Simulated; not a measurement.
# Zr2Br3: a trial structure relaxed, part 2 of 3

Where does Zr2Br3 go from the start given, corundum type (R-3c, No. 167)?

DFT PBE, scalar-relativistic, plane waves, PAW. Earlier steps stand in the parts before.

## 3. Rough relaxation on the coarse mesh

The input, input.yaml:

```yaml
crystal:
  lattice:
    - [3.3975472882, 1.9615748414, 6.1840462762]
    - [-3.3975472882, 1.9615748414, 6.1840462762]
    - [0.0, -3.9231496829, 6.1840462762]
  atoms:
    - { symbol: Zr, position: [0.85218, 0.85218, 0.85218] }
    - { symbol: Zr, position: [0.64782, 0.64782, 0.64782] }
    - { symbol: Zr, position: [0.14782, 0.14782, 0.14782] }
    - { symbol: Zr, position: [0.35218, 0.35218, 0.35218] }
    - { symbol: Br, position: [0.05625, 0.44375, 0.75] }
    - { symbol: Br, position: [0.75, 0.05625, 0.44375] }
    - { symbol: Br, position: [0.44375, 0.75, 0.05625] }
    - { symbol: Br, position: [0.94375, 0.55625, 0.25] }
    - { symbol: Br, position: [0.25, 0.94375, 0.55625] }
    - { symbol: Br, position: [0.55625, 0.25, 0.94375] }
basis:
  ecutwfc: 420
kpoints:
  mp_grid: { grid: [3, 3, 3] }
hamiltonian:
  xc: pbe
scf:
  occupations: { method: gaussian, width: 0.1 }
  lower_state_search: "off"
output:
  forces: true
  stress: true
  eigenvalues: true
relax:
  adjacent_minimum: "off"
  f_tol: 0.04
  max_steps: 70
  cell: { stress_tol: 0.4 }
```

On the command line:

```sh
dft run input.yaml --threads 1 --pin off --max-ram 2560MiB --backend cpu --events-out ev --progress --plain --runs-dir out
```

The log of the run:

```text
Warning: RAYON_NUM_THREADS=1 ignored (pool sized by the plan → 1); use --threads N
Engine: dft, aarch64-unknown-linux-gnu
Pseudopotentials: kind: paw
Pseudopotential: Zr, paw, valence charge 12, recommended cutoff 420 eV (normal), Zr.paw
Pseudopotential: Br, paw, valence charge 7, recommended cutoff 420 eV (normal), Br.paw
Functional definition: PBE
  parameter kappa = 0.804
  parameter beta = 0.06672455060314922
  exchange = pbe_x(kappa = kappa, mu = beta*pi^2/3)
  correlation = pbe_c(beta = beta)
Crystal: 10 atoms, lattice volume = 247.283 Å³
Basis set: ecut = 420 eV, 4839 PW (Γ), exchange–correlation on 100×100×100 points (8 copies of the dense FFT grid, shifted against one another)
Bands: 55, of which v1, the nominal top of the filled ones, is band 45 counted from 1 (44 counted from 0)
Symmetry: 12 space group operations
Space group: R-3c (ITA 167), of the structure as read, at distance tolerance 6.3e-5 Å
k-points: 6 of 27
Non-local potential: Zr, projectors of the file, l = 0: 3, l = 1: 2, l = 2: 2, l = 3: 2
Non-local potential: Br, projectors of the file, l = 0: 2, l = 1: 2, l = 2: 2
PAW form: soft (Blöchl's): semilocal exchange-correlation on the pseudo side does not see the compensation charge
PAW one-centre angular grid: Zr, 590 points (default); XC on 64 Gauss nodes
PAW one-centre angular grid: Br, 110 points (default); XC on 64 Gauss nodes
Initial density: superposition of atomic densities (neutral atoms: chi_scale 0, normalization atom), corrected by the library's trained network
Initial wavefunctions: pseudopotential atomic-orbital guess
Functional: x = pbe(κ = 0.804, μ = 0.2195149727645171), c = pbe(β = 0.06672455060314922)
SCF iter   1: F=—  HF=-33438.390693 eV  |F-HF|=—  |Δ(HF+E_count)|=         —  Δρ=4.49e-3  dr2=5.75e-2  ethr=1.77e-3  ⟨swp⟩=7.5  Hψ=1449  notcnv=0
preconditioner: auto → Kerker (q_TF=auto, 2.305 Å⁻¹)  [metal: Δε(μ)=0.046 eV  Ē_g=6.093 eV  σ=0.100 eV  W_gap=0.26  n_scr=58 (ndim 8)  ℏωp=16.0 eV  f_vac=0.008  D(μ)=11.77/eV (n_scr^D=118)]
SCF iter   2: F=—  HF=-33438.392086 eV  |F-HF|=—  |Δ(HF+E_count)|=   1.39e-3  Δρ=2.62e-3  dr2=2.12e-2  ethr=6.39e-5  ⟨swp⟩=2.0  Hψ=460  notcnv=0
SCF iter   3: F=—  HF=-33438.393298 eV  |F-HF|=—  |Δ(HF+E_count)|=   1.21e-3  Δρ=5.74e-4  dr2=1.41e-3  ethr=2.35e-5  ⟨swp⟩=2.0  Hψ=461  notcnv=0
SCF iter   4: F=—  HF=-33438.393913 eV  |F-HF|=—  |Δ(HF+E_count)|=   6.15e-4  Δρ=2.12e-4  dr2=3.43e-4  ethr=1.57e-6  ⟨swp⟩=2.0  Hψ=452  notcnv=0
SCF iter   5: F=—  HF=-33438.394069 eV  |F-HF|=—  |Δ(HF+E_count)|=   1.56e-4  Δρ=1.03e-4  dr2=8.00e-5  ethr=3.81e-7  ⟨swp⟩=2.0  Hψ=469  notcnv=0
SCF iter   6: F=—  HF=-33438.393928 eV  |F-HF|=—  |Δ(HF+E_count)|=   1.41e-4  Δρ=3.00e-5  dr2=2.91e-6  ethr=8.89e-8  ⟨swp⟩=2.0  Hψ=464  notcnv=0
SCF iter   7: F=—  HF=-33438.393932 eV  |F-HF|=—  |Δ(HF+E_count)|=   3.97e-6  Δρ=6.87e-6  dr2=1.55e-7  ethr=3.23e-9  ⟨swp⟩=2.2  Hψ=484  notcnv=0
SCF iter   8: F=-33438.393932 eV  HF=-33438.393932 eV  |F-HF|=7.21e-9  |Δ(HF+E_count)|=   1.92e-7  Δρ=1.81e-6  dr2=1.17e-8  ethr=1.11e-10  ⟨swp⟩=11.2  Hψ=1580  notcnv=0
SCF 1 converged in 8 iterations: F = -33438.393932 eV  dr2 = 1.17e-8
relax step   1: F+E_penalty+E_count = -33438.39393223 eV  Δ(F+E_penalty+E_count) = +0.000e0 eV  max|allowed force component| = 1.534e0 eV/Å  Δτ_max = 0.0000 Å  P = +3.253 GPa  Ω = 247.283 Å³  (8 SCF iters, dr2 threshold 1.00e-7 eV, accepted)
Crystal: 10 atoms, lattice volume = 257.262 Å³
Basis set: ecut = 420 eV, 5067 PW (Γ), exchange–correlation on 100×100×100 points (8 copies of the dense FFT grid, shifted against one another)
Initial density: handed on by an earlier stage of this run
Initial wavefunctions: those handed on with the density
iter 1 solved again at ethr=2.21e-3 eV; its pass at ethr=3.10e-3 eV (dr2=1.99e0 eV) is discarded
SCF iter   1: F=—  HF=-33440.318825 eV  |F-HF|=—  |Δ(HF+E_count)|=         —  Δρ=1.85e-2  dr2=1.99e0  ethr=2.21e-3  ⟨swp⟩=1.0  Hψ=1950  notcnv=0
preconditioner: auto → LDOS  [metal: Δε(μ)=0.055 eV  Ē_g=6.001 eV  σ=0.100 eV  W_gap=0.30  n_scr=58 (ndim 8)  ℏωp=15.7 eV  f_vac=0.028  D(μ)=12.30/eV (n_scr^D=118)  β→1.0]
SCF iter   2: F=—  HF=-33439.995247 eV  |F-HF|=—  |Δ(HF+E_count)|=   3.24e-1  Δρ=1.42e-2  dr2=9.79e-1  ethr=2.21e-3  ⟨swp⟩=3.3  Hψ=690  notcnv=0
SCF iter   3: F=—  HF=-33439.734545 eV  |F-HF|=—  |Δ(HF+E_count)|=   2.61e-1  Δρ=1.96e-3  dr2=1.71e-2  ethr=1.09e-3  ⟨swp⟩=3.0  Hψ=697  notcnv=0  defer=13
SCF iter   4: F=—  HF=-33439.733397 eV  |F-HF|=—  |Δ(HF+E_count)|=   1.15e-3  Δρ=4.65e-4  dr2=6.97e-4  ethr=1.90e-5  ⟨swp⟩=2.0  Hψ=555  notcnv=0  defer=13
SCF iter   5: F=—  HF=-33439.733550 eV  |F-HF|=—  |Δ(HF+E_count)|=   1.53e-4  Δρ=1.03e-4  dr2=2.57e-5  ethr=7.74e-7  ⟨swp⟩=2.0  Hψ=472  notcnv=0  defer=13
SCF iter   6: F=—  HF=-33439.733555 eV  |F-HF|=—  |Δ(HF+E_count)|=   5.00e-6  Δρ=2.39e-5  dr2=1.00e-6  ethr=2.86e-8  ⟨swp⟩=2.0  Hψ=568  notcnv=0  defer=13
SCF iter   7: F=-33439.733556 eV  HF=-33439.733556 eV  |F-HF|=4.35e-8  |Δ(HF+E_count)|=   8.22e-7  Δρ=4.75e-6  dr2=5.19e-8  ethr=1.11e-9  ⟨swp⟩=12.5  Hψ=1463  notcnv=0
SCF 2 converged in 7 iterations: F = -33439.733556 eV  dr2 = 5.19e-8
relax step   2: F+E_penalty+E_count = -33439.73355620 eV  Δ(F+E_penalty+E_count) = -1.340e0 eV  max|allowed force component| = 1.087e0 eV/Å  Δτ_max = 0.1947 Å  P = -0.115 GPa  Ω = 257.262 Å³  energy of the carried Pulay correction = -1.074e-3 eV  (7 SCF iters, dr2 threshold 1.00e-6 eV, accepted)
Crystal: 10 atoms, lattice volume = 259.532 Å³
Basis set: ecut = 420 eV, 5091 PW (Γ), exchange–correlation on 100×100×100 points (8 copies of the dense FFT grid, shifted against one another)
iter 1 solved again at ethr=2.84e-3 eV; its pass at ethr=3.10e-3 eV (dr2=2.55e0 eV) is discarded
SCF iter   1: F=—  HF=-33441.561866 eV  |F-HF|=—  |Δ(HF+E_count)|=         —  Δρ=2.14e-2  dr2=2.57e0  ethr=2.84e-3  ⟨swp⟩=1.0  Hψ=1847  notcnv=0
preconditioner: auto → LDOS  [metal: Δε(μ)=0.004 eV  Ē_g=5.937 eV  σ=0.100 eV  W_gap=0.02  n_scr=58 (ndim 8)  ℏωp=15.6 eV  f_vac=0.028  D(μ)=7.96/eV (n_scr^D=58)  β→1.0]
SCF iter   2: F=—  HF=-33441.287702 eV  |F-HF|=—  |Δ(HF+E_count)|=   2.74e-1  Δρ=1.70e-2  dr2=1.61e0  ethr=2.84e-3  ⟨swp⟩=3.7  Hψ=707  notcnv=0
SCF iter   3: F=—  HF=-33440.832549 eV  |F-HF|=—  |Δ(HF+E_count)|=   4.55e-1  Δρ=2.25e-3  dr2=1.92e-2  ethr=1.79e-3  ⟨swp⟩=2.7  Hψ=643  notcnv=0  defer=18
SCF iter   4: F=—  HF=-33440.830967 eV  |F-HF|=—  |Δ(HF+E_count)|=   1.58e-3  Δρ=5.24e-4  dr2=8.27e-4  ethr=2.13e-5  ⟨swp⟩=2.0  Hψ=540  notcnv=0  defer=18
SCF iter   5: F=—  HF=-33440.831127 eV  |F-HF|=—  |Δ(HF+E_count)|=   1.60e-4  Δρ=1.30e-4  dr2=4.91e-5  ethr=9.19e-7  ⟨swp⟩=2.0  Hψ=471  notcnv=0  defer=18
SCF iter   6: F=—  HF=-33440.831135 eV  |F-HF|=—  |Δ(HF+E_count)|=   7.80e-6  Δρ=4.17e-5  dr2=5.47e-6  ethr=5.45e-8  ⟨swp⟩=2.0  Hψ=565  notcnv=0  defer=18
SCF iter   7: F=-33440.831134 eV  HF=-33440.831134 eV  |F-HF|=9.91e-8  |Δ(HF+E_count)|=   1.62e-7  Δρ=1.19e-5  dr2=3.96e-7  ethr=1.11e-9  ⟨swp⟩=12.3  Hψ=1706  notcnv=0
SCF 3 converged in 7 iterations: F = -33440.831134 eV  dr2 = 3.96e-7
relax step   3: F+E_penalty+E_count = -33440.83113437 eV  Δ(F+E_penalty+E_count) = -1.098e0 eV  max|allowed force component| = 6.088e-1 eV/Å  Δτ_max = 0.1949 Å  P = -1.271 GPa  Ω = 259.532 Å³  energy of the carried Pulay correction = -1.312e-3 eV  (7 SCF iters, dr2 threshold 1.00e-6 eV, accepted)
[... from here on, the SCF cycles and remarks between the steps are left out ...]
relax step   4: F+E_penalty+E_count = -33441.23060334 eV  Δ(F+E_penalty+E_count) = -3.995e-1 eV  max|allowed force component| = 3.392e-1 eV/Å  Δτ_max = 0.0734 Å  P = -1.191 GPa  Ω = 254.415 Å³  energy of the carried Pulay correction = -7.717e-4 eV  (6 SCF iters, dr2 threshold 1.00e-6 eV, accepted)
relax step   5: F+E_penalty+E_count = -33441.61266455 eV  Δ(F+E_penalty+E_count) = -3.821e-1 eV  max|allowed force component| = 1.335e-1 eV/Å  Δτ_max = 0.1103 Å  P = -0.216 GPa  Ω = 243.035 Å³  energy of the carried Pulay correction = +4.703e-4 eV  (7 SCF iters, dr2 threshold 1.00e-6 eV, accepted)
relax step   6: F+E_penalty+E_count = -33441.62359100 eV  Δ(F+E_penalty+E_count) = -1.093e-2 eV  max|allowed force component| = 5.176e-1 eV/Å  Δτ_max = 0.0405 Å  P = +1.012 GPa  Ω = 234.472 Å³  energy of the carried Pulay correction = +1.444e-3 eV  (7 SCF iters, dr2 threshold 1.00e-6 eV, accepted)
relax step   7: F+E_penalty+E_count = -33441.71325263 eV  Δ(F+E_penalty+E_count) = -8.966e-2 eV  max|allowed force component| = 2.339e-1 eV/Å  Δτ_max = 0.0439 Å  P = +0.176 GPa  Ω = 239.168 Å³  energy of the carried Pulay correction = +9.056e-4 eV  (6 SCF iters, dr2 threshold 1.00e-6 eV, accepted)
relax step   8: F+E_penalty+E_count = -33441.83762001 eV  Δ(F+E_penalty+E_count) = -1.244e-1 eV  max|allowed force component| = 7.704e-2 eV/Å  Δτ_max = 0.0771 Å  P = +0.282 GPa  Ω = 238.971 Å³  energy of the carried Pulay correction = +9.280e-4 eV  (6 SCF iters, dr2 threshold 1.00e-6 eV, accepted)
relax step   9: F+E_penalty+E_count = -33441.84982854 eV  Δ(F+E_penalty+E_count) = -1.221e-2 eV  max|allowed force component| = 7.410e-2 eV/Å  Δτ_max = 0.0418 Å  P = -0.179 GPa  Ω = 240.935 Å³  energy of the carried Pulay correction = +7.058e-4 eV  (6 SCF iters, dr2 threshold 8.38e-7 eV, accepted)
relax step  10: F+E_penalty+E_count = -33441.85291680 eV  Δ(F+E_penalty+E_count) = -3.088e-3 eV  max|allowed force component| = 2.182e-2 eV/Å  Δτ_max = 0.0116 Å  P = -0.013 GPa  Ω = 240.436 Å³  energy of the carried Pulay correction = +7.622e-4 eV  (5 SCF iters, dr2 threshold 4.33e-7 eV, accepted)
Basis set: ecut = 420 eV, 4669 PW (Γ), exchange–correlation on 120×120×120 points (8 copies of the dense FFT grid, shifted against one another)
Initial wavefunctions: pseudopotential atomic-orbital guess (no wavefunctions were taken with the density)
iter 1 solved again at ethr=3.78e-7 eV; its pass at ethr=3.10e-3 eV (dr2=3.40e-4 eV) is discarded
SCF iter   1: F=—  HF=-33441.872369 eV  |F-HF|=—  |Δ(HF+E_count)|=         —  Δρ=3.18e-4  dr2=2.79e-5  ethr=3.78e-7  ⟨swp⟩=4.0  Hψ=2468  notcnv=0
preconditioner: auto → LDOS  [metal: Δε(μ)=0.068 eV  Ē_g=8.723 eV  σ=0.100 eV  W_gap=0.36  n_scr=52 (ndim 8)  ℏωp=18.2 eV  f_vac=0.023  D(μ)=7.59/eV (n_scr^D=58)  β→1.0]
SCF iter   2: F=—  HF=-33441.872543 eV  |F-HF|=—  |Δ(HF+E_count)|=   1.74e-4  Δρ=2.60e-5  dr2=1.14e-6  ethr=3.11e-8  ⟨swp⟩=2.0  Hψ=588  notcnv=0
SCF iter   3: F=—  HF=-33441.872512 eV  |F-HF|=—  |Δ(HF+E_count)|=   3.13e-5  Δρ=1.03e-5  dr2=2.68e-7  ethr=1.27e-9  ⟨swp⟩=2.5  Hψ=603  notcnv=0
SCF iter   4: F=—  HF=-33441.872511 eV  |F-HF|=—  |Δ(HF+E_count)|=   8.65e-8  Δρ=4.07e-6  dr2=3.42e-8  ethr=2.97e-10  ⟨swp⟩=2.0  Hψ=446  notcnv=0
SCF iter   5: F=-33441.872511 eV  HF=-33441.872511 eV  |F-HF|=1.96e-9  |Δ(HF+E_count)|=   1.26e-8  Δρ=1.09e-6  dr2=3.12e-9  ethr=7.11e-12  ⟨swp⟩=7.7  Hψ=1500  notcnv=0
SCF 11 converged in 5 iterations: F = -33441.872511 eV  dr2 = 3.12e-9
relax step  11: F+E_penalty+E_count = -33441.87251146 eV  Δ(F+E_penalty+E_count) = -1.959e-2 eV  max|allowed force component| = 2.351e-2 eV/Å  Δτ_max = 0.0000 Å  P = +0.119 GPa  Ω = 240.436 Å³  stress off target by 3.91e-1 GPa  SCF on the basis re-selected at this cell (its energy is not comparable with the rows above)  (5 SCF iters)
basis re-selected at this cell: Δ(F+E_penalty+E_count) = -1.959e-2 eV, ΔP = +0.131 GPa vs the last step (what re-selecting the basis moved, of the pressure what is left beyond the Pulay correction that the steps carried, after the strain that the cell walked since its last selection, with what the two solves' SCF thresholds leave and, on support functions, any second-order correction that the steps lacked; it is no measure of the basis error at this ecutwfc). The dense FFT grid was sized anew with the basis: this SCF ran on 60×60×60 points, the steps before it on 50×50×50, so part of this shift can come from that change (see relax.cell in the input reference). This SCF's stress stands 3.91e-1 GPa from its target on what of the cell is left free (relax.cell.stress_tol is 4.00e-1 GPa) and its largest allowed force component is 2.35e-2 eV/Å (relax.f_tol is 4.00e-2 eV/Å): within both
SCF converged after 5 iterations
Free energy (F): -33441.872511 eV
Harris-Foulkes:  -33441.872511 eV  (|F-HF|=1.96e-9)
Internal energy: -33441.834553 eV  (E = F + TS)
E sigma→0 (E₀):  -33441.853532 eV
Entropy (-TS):   -0.037958 eV (-3.796 meV/atom)
Fermi energy:    10.529138 eV
--- Per-component energies (eV) ---
  E_band       = -532.657949
  E_kinetic    = 2142.167874
  E_local      = -4453.497430  (includes V_loc(G=0)·N_el)
  E_nonlocal   = 745.476659
  E_hartree    = 1407.325533
  E_xc         = -2235.377238
  E_vxc        = -1388.742898  (∫ρ·V_xc dr)
  E_paw        = -25298.027001  (= ΣΔE_a)
  E_vpaw       = -392.710743  (= ΣTr[D̂ρ^β])
  E_aug_tail   = 0.000093  (compensation charges beyond the density's cutoff)
  E_ewald      = -5749.903042
  E_smearing   = -0.037958  (= −TS)
  E_closure    = 0.000000  (closes the sum)
  Σ components = -33441.872511   (vs F -33441.872511, Δ=0.00e0)
--- Forces (eV/Å), atoms counted from 1 ---
  atom   1  Zr     0.00000000    -0.00000000     0.02350695
  atom   2  Zr    -0.00000000     0.00000000    -0.02350695
  atom   3  Zr    -0.00000000     0.00000000    -0.02350695
  atom   4  Zr    -0.00000000    -0.00000000     0.02350695
  atom   5  Br     0.00838086     0.00000000     0.00000000
  atom   6  Br    -0.00419043     0.00725804     0.00000000
  atom   7  Br    -0.00419043    -0.00725804    -0.00000000
  atom   8  Br    -0.00838086     0.00000000    -0.00000000
  atom   9  Br     0.00419043    -0.00725804    -0.00000000
  atom  10  Br     0.00419043     0.00725804     0.00000000
  max |Σ_I F_I| component: 1.04e-17 eV/Å
--- Stress (GPa, compression-positive) ---
       -0.017424      -0.000000       0.000000
       -0.000000      -0.017424      -0.000000
        0.000000      -0.000000       0.391169
  P = ⅓ Tr σ = 0.1188 GPa (1.188 kbar)
--- Band table (eV; the first three rows and the last of 6) ---
  k-point 0: bands = ["-39.0161", "-39.0082", "-38.9940", "-38.9868", "-17.3442", "-17.2479", "-17.1762", "-17.1541", "-17.1541", "-17.1343", "-17.1225", "-17.1225", "-16.9891", "-16.9891", "-16.9774", "-16.9774", "-7.4314", "-6.9035", "-6.5874", "-6.5874", "-6.4350", "-6.4350", "2.8631", "3.5767", "3.5767", "3.6923", "4.0807", "4.0807", "4.2349", "4.2388", "4.4993", "4.4993", "4.5923", "4.7807", "4.7807", "5.5094", "6.4963", "6.4963", "6.9575", "6.9575", "8.9420", "10.3643", "10.3643", "10.4116", "10.4116", "10.8978", "10.8978", "11.6595", "11.6595", "11.7383", "11.8620", "11.9342", "12.5532", "12.5532", "12.8718"]
  k-point 1: bands = ["-39.0111", "-39.0048", "-38.9976", "-38.9917", "-17.3180", "-17.2699", "-17.1717", "-17.1536", "-17.1500", "-17.1415", "-17.1259", "-17.1014", "-17.0164", "-17.0006", "-16.9733", "-16.9694", "-7.1550", "-6.8493", "-6.6772", "-6.6563", "-6.5613", "-6.5512", "3.1509", "3.3386", "3.3539", "3.7032", "4.0075", "4.2137", "4.3441", "4.5683", "4.7008", "4.7922", "5.0535", "5.1615", "5.3277", "5.4573", "5.7263", "5.8702", "6.2517", "6.4715", "9.4016", "9.8918", "10.0856", "10.2582", "10.3933", "10.5940", "11.4255", "11.6567", "11.9754", "11.9978", "12.2489", "12.3855", "12.6100", "12.6177", "12.7502"]
  k-point 2: bands = ["-39.0111", "-39.0048", "-38.9976", "-38.9917", "-17.3153", "-17.2670", "-17.1769", "-17.1670", "-17.1513", "-17.1302", "-17.1151", "-17.1097", "-17.0087", "-17.0074", "-16.9790", "-16.9644", "-7.1290", "-6.9010", "-6.6911", "-6.6555", "-6.5989", "-6.4708", "2.8636", "3.4204", "3.5651", "3.7619", "3.9256", "4.0584", "4.4957", "4.5406", "4.5965", "4.8810", "5.1281", "5.2082", "5.4592", "5.5772", "5.6352", "5.6813", "6.3595", "6.4215", "9.4308", "9.6752", "10.0452", "10.2129", "10.2204", "11.0328", "11.3998", "11.4553", "11.9025", "11.9602", "12.0803", "12.1507", "12.5452", "12.7064", "12.7287"]
  k-point 5: bands = ["-39.0086", "-39.0086", "-38.9940", "-38.9940", "-17.2914", "-17.2896", "-17.1675", "-17.1635", "-17.1589", "-17.1367", "-17.1277", "-17.0973", "-17.0171", "-16.9999", "-16.9765", "-16.9660", "-7.0420", "-6.9737", "-6.6615", "-6.6544", "-6.6349", "-6.4858", "2.9586", "3.3807", "3.6169", "3.8621", "3.9038", "4.2331", "4.4152", "4.5174", "4.5395", "4.7662", "4.9639", "5.2263", "5.3098", "5.5731", "5.6051", "5.8373", "6.1822", "6.4909", "9.6844", "9.9870", "10.1047", "10.2615", "10.2904", "10.6112", "11.4936", "11.6203", "11.8775", "11.9309", "12.1295", "12.2873", "12.3292", "12.6572", "12.7777"]
--- Relaxed structure (10 steps of the walk, 10 accepted, 1 SCFs on fresh bases) ---
  F+E_penalty+E_count = -33441.87251146 eV   max|allowed force component| = 2.351e-2 eV/Å   (the final SCF, on the basis selected at the relaxed cell)
  cell:  # Å, volume = 240.4359 Å³
    - [3.062410324917625, 1.7680834254403341, 7.400854780597228]
    - [-3.062410324917625, 1.7680834254403341, 7.400854780597228]
    - [-2.0347806325897808e-34, -3.5361668509405058, 7.4008547805829314]
  atoms:
    - { symbol: Zr, position: [0.8301670125168947, 0.8301670125168947, 0.8301670125168947] }
    - { symbol: Zr, position: [0.6698329874831052, 0.6698329874831052, 0.669832987483105] }
    - { symbol: Zr, position: [0.1698329874831052, 0.1698329874831052, 0.16983298748310524] }
    - { symbol: Zr, position: [0.3301670125168947, 0.3301670125168947, 0.3301670125168947] }
    - { symbol: Br, position: [0.09448096120016047, 0.40551903879983947, 0.7499999999999999] }
    - { symbol: Br, position: [0.75, 0.09448096120016031, 0.40551903879983947] }
    - { symbol: Br, position: [0.4055190387998395, 0.75, 0.09448096120016036] }
    - { symbol: Br, position: [0.9055190387998394, 0.5944809612001605, 0.24999999999999994] }
    - { symbol: Br, position: [0.2499999999999999, 0.9055190387998395, 0.5944809612001605] }
    - { symbol: Br, position: [0.5944809612001604, 0.25, 0.9055190387998395] }
```

It took 68 s on 1 thread of Arm Neoverse V2, shared host; peak memory 0.56 GiB.

Step by step:

| step | E - E(step 1) (eV/cell) | largest force component (eV/Å) | pressure (GPa) | volume (Å³) |
| --- | --- | --- | --- | --- |
| 1 | 0.0000 | 1.5343 | 3.25 | 247.28 |
| 2 | -1.3396 | 1.0874 | -0.12 | 257.26 |
| 3 | -2.4372 | 0.6088 | -1.27 | 259.53 |
| 4 | -2.8367 | 0.3392 | -1.19 | 254.41 |
| 5 | -3.2187 | 0.1335 | -0.22 | 243.04 |
| 6 | -3.2297 | 0.5176 | 1.01 | 234.47 |
| 7 | -3.3193 | 0.2339 | 0.18 | 239.17 |
| 8 | -3.4437 | 0.0770 | 0.28 | 238.97 |
| 9 | -3.4559 | 0.0741 | -0.18 | 240.94 |
| 10 | -3.4590 | 0.0218 | -0.01 | 240.44 |
| 11 | -3.4786 | 0.0235 | 0.12 | 240.44 |

Step 1 is the start. Step 11 repeats the geometry before it on a plane-wave basis chosen anew for that cell, so its energy need not be comparable with the rows above.

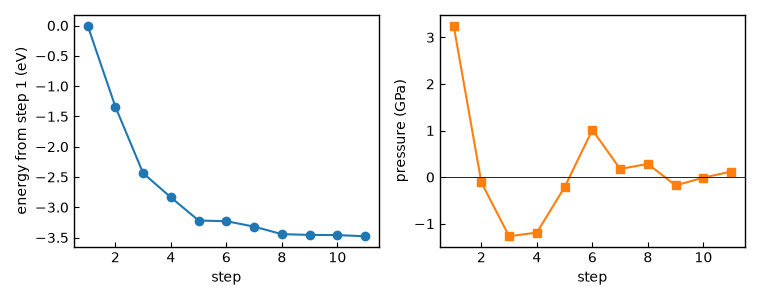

Energy and pressure along the relaxation.

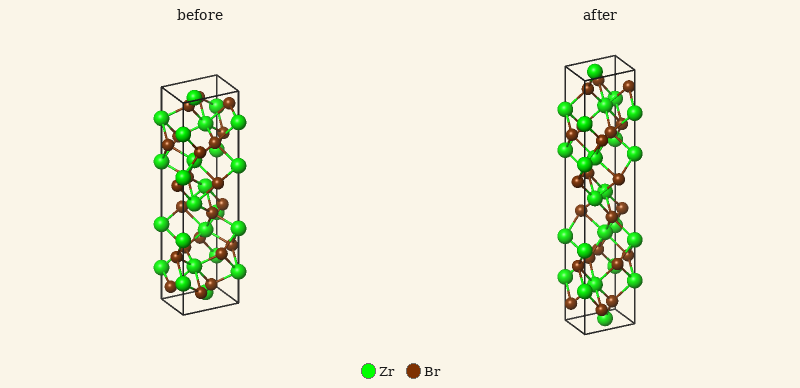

Before and after, at one scale.

Lengths and angles in the start's conventional setting:

|  | before | after | change |
| --- | --- | --- | --- |
| a (Å) | 6.795 | 6.125 | -9.9 % |
| b (Å) | 6.795 | 6.125 | -9.9 % |
| c (Å) | 18.552 | 22.203 | +19.7 % |
| volume (Å³/atom) | 24.73 | 24.04 | -2.8 % |
| shortest distance (Å) | 2.648 | 2.760 | +4.2 % |
| space group (0.01 Å) | R-3c | R-3c | same |

Forces and stress were held to the start's 12 operations: a distortion of lower symmetry was not tested.

(Part 2 of 3 ends here.)
